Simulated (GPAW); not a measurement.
# Across a slab of CaO

CaO (space group Fm3̄m, No. 225); a = 4.838 Å. An unrelaxed 9.7 Å thick slab with its faces normal to [001] was run with PBE in GPAW. The curves are averages over planes parallel to the faces: above, the electron density less that of free spherical atoms; below, what this does to the electrostatic potential. Grey lines mark the atomic planes; the vacuum lies on both sides.

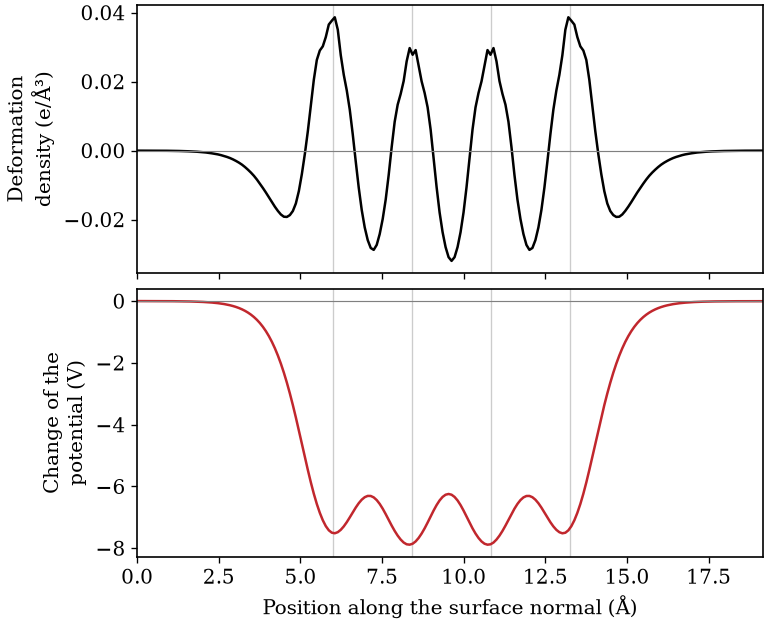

Averaged over the slab the potential changes by −7.09 V. Superposed free atoms alone have a mean inner potential of 19.27 V, so the slab comes to 12.18 V. The inner potential measures how far the electron clouds reach out, and bonding draws them in.

Values given without a source come from calculations.

Wall times of the underlying runs (GPAW, PBE, CaO, cutoff 550 eV), all on 4 MPI ranks of Arm Neoverse V1, shared host:

| run | atoms | k-mesh | wall time |
| --- | --- | --- | --- |
| SCF and density | 2 | 7×7×7 | 5.1 s |
| slab of the crystal | – | 4×4×1 | 58 s |
